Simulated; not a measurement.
```json
{"atom": "W", "x (Å)": "-0.3739", "y (Å)": "0.3581", "z (Å)": "-0.5621"}
{"atom": "N", "x (Å)": "-0.2798", "y (Å)": "0.2747", "z (Å)": "1.1618"}
{"atom": "C", "x (Å)": "-0.1304", "y (Å)": "0.1143", "z (Å)": "2.5654"}
{"atom": "C", "x (Å)": "0.9189", "y (Å)": "-0.9348", "z (Å)": "2.9036"}
{"atom": "H", "x (Å)": "0.1484", "y (Å)": "1.0854", "z (Å)": "3.0134"}
{"atom": "H", "x (Å)": "-1.1033", "y (Å)": "-0.1675", "z (Å)": "3.0077"}
{"atom": "H", "x (Å)": "1.0180", "y (Å)": "-1.0395", "z (Å)": "3.9946"}
{"atom": "H", "x (Å)": "0.6400", "y (Å)": "-1.9118", "z (Å)": "2.4827"}
{"atom": "H", "x (Å)": "1.8974", "y (Å)": "-0.6521", "z (Å)": "2.4887"}
{"atom": "C", "x (Å)": "1.7263", "y (Å)": "0.1546", "z (Å)": "-1.1646"}
{"atom": "H", "x (Å)": "2.2329", "y (Å)": "-0.7308", "z (Å)": "-0.7589"}
{"atom": "H", "x (Å)": "2.3008", "y (Å)": "1.0493", "z (Å)": "-0.8784"}
{"atom": "H", "x (Å)": "1.7543", "y (Å)": "0.0786", "z (Å)": "-2.2668"}
{"atom": "C", "x (Å)": "0.0265", "y (Å)": "2.3347", "z (Å)": "-1.2678"}
{"atom": "H", "x (Å)": "0.7931", "y (Å)": "2.9023", "z (Å)": "-0.7215"}
{"atom": "H", "x (Å)": "-0.9467", "y (Å)": "2.8429", "z (Å)": "-1.0870"}
{"atom": "H", "x (Å)": "0.2512", "y (Å)": "2.3888", "z (Å)": "-2.3463"}
{"atom": "C", "x (Å)": "-2.3363", "y (Å)": "-0.0060", "z (Å)": "-1.3403"}
{"atom": "H", "x (Å)": "-2.3460", "y (Å)": "-0.2321", "z (Å)": "-2.4201"}
{"atom": "H", "x (Å)": "-2.8655", "y (Å)": "0.9586", "z (Å)": "-1.1847"}
{"atom": "H", "x (Å)": "-2.9185", "y (Å)": "-0.7796", "z (Å)": "-0.8186"}
{"atom": "C", "x (Å)": "-0.1189", "y (Å)": "-1.7418", "z (Å)": "-1.1109"}
{"atom": "H", "x (Å)": "0.7618", "y (Å)": "-2.2303", "z (Å)": "-0.6744"}
{"atom": "H", "x (Å)": "-0.0331", "y (Å)": "-1.8131", "z (Å)": "-2.2097"}
{"atom": "H", "x (Å)": "-1.0173", "y (Å)": "-2.3028", "z (Å)": "-0.8059"}
```

Geometry: PBE0-D4/def2-SVP; core potentials replace the inner electrons of W.

All numbers below come from an electronic-structure code, RKS PBE0-D4/def2-TZVP.

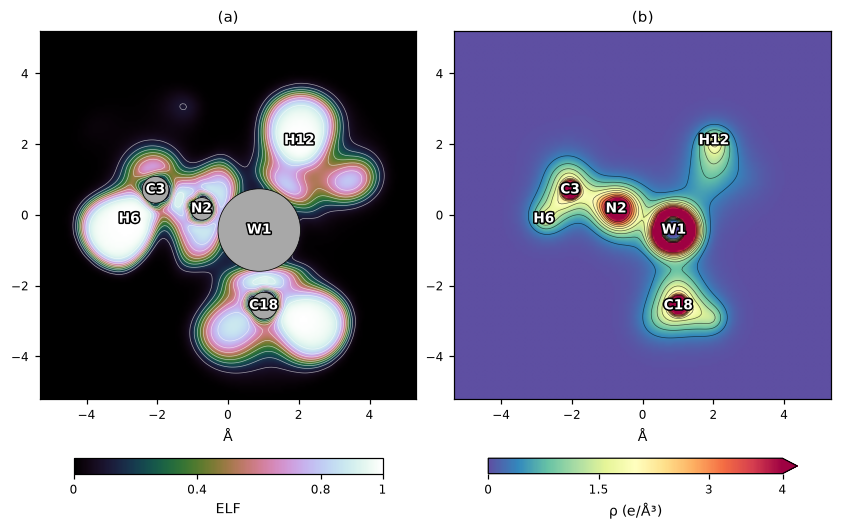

C6H17NW (W(NEt)Me4). (a) ELF; (b) electron density on the plane of atoms N2, W1 and C18. Grey discs cover the atomic cores in the ELF map.

What does the map show?

Answer.
- The section cuts through W, N, C and H sites.
- C–N (1.42 Å): ρ is about 2 e/Å³ halfway; the ELF peaks at about 0.90 between the atoms, as expected for a shared electron pair.
- W–N (1.73 Å): the density is about 1.7 e/Å³ at the midpoint; the ELF peaks at about 0.75 in the valence shell of N, 0.5 Å from its nucleus, and is about 0.30 at the midpoint.
- C–W (2.14 Å): ρ at the midpoint is about 0.85 e/Å³; the ELF peaks at about 0.95 in the valence shell of C, 0.7 Å from its nucleus, and is about 0.50 at the midpoint.
- C–H (1.11 Å): the density is about 2 e/Å³ at the midpoint; the ELF climbs to about 1 towards the hydrogen, as it does in any bond to H: a covalent bond by its length.

The PBE0-D4/def2-TZVP single point behind this (25 atoms in its input) needed 2 s of wall time on one NVIDIA H100 GPU, with 2 threads of AMD EPYC 7R13. The command was `dft run in.yaml --threads 2 --pin off --events-out ev --progress --plain --max-ram 22528MiB --backend cuda --devices 0, --max-vram 18GiB`. The host and GPU were shared with other jobs. The program was a development build.
